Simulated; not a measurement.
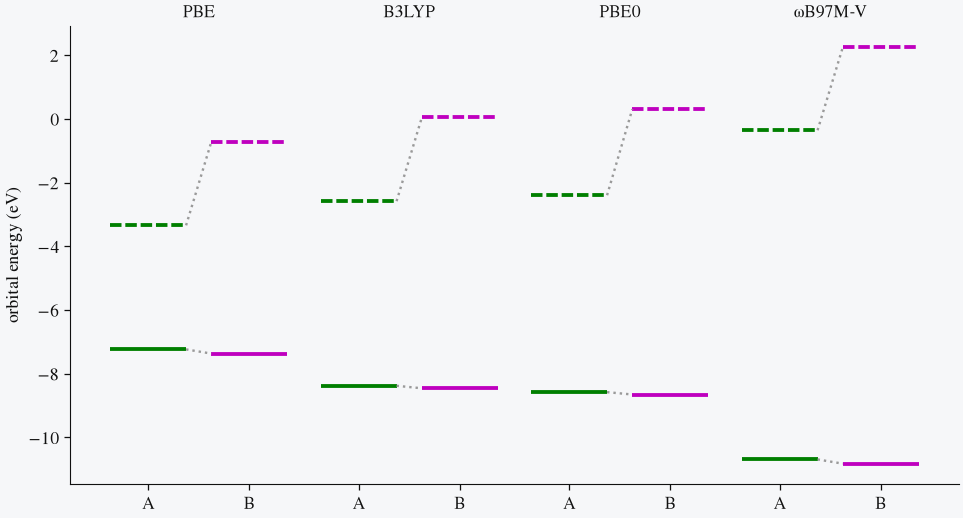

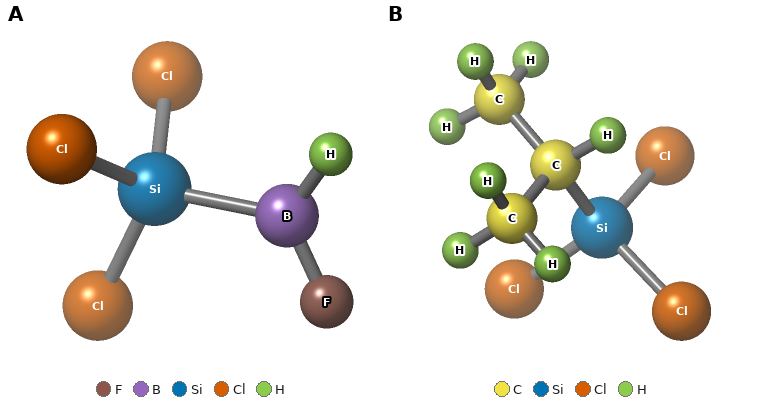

One change: A, BSiHCl₃F (SMILES FB[Si](Cl)(Cl)Cl), becomes B, C₃H₇Cl₃Si (SMILES CC(C)[Si](Cl)(Cl)Cl). BHF (bound through B) on Si is replaced by C₃H₇. HOMO (solid) and LUMO (dashed) computed in def2-TZVPP at PBE0-D4/def2-TZVP geometries, both minima by their frequencies, gas phase. Empty levels above zero depend strongly on the basis.

What does the change do to HOMO and LUMO?

PBE: the HOMO falls by 0.13 eV, the LUMO rises by 2.62 eV, and the separation goes from 3.90 to 6.65 eV. B3LYP: the HOMO falls by 0.08 eV, the LUMO rises by 2.63 eV, and the separation goes from 5.80 to 8.50 eV. PBE0: the HOMO falls by 0.07 eV, the LUMO rises by 2.70 eV, and the separation goes from 6.18 to 8.96 eV. ωB97M-V: the HOMO falls by 0.13 eV, the LUMO rises by 2.61 eV, and the separation goes from 10.33 to 13.08 eV.

Do the functionals agree on the effect?

They agree on the direction for both levels; the HOMO shift lies between −0.13 and −0.07 eV and the LUMO shift between 2.61 and 2.70 eV, while the separations themselves differ by up to 6.4 eV between functionals.
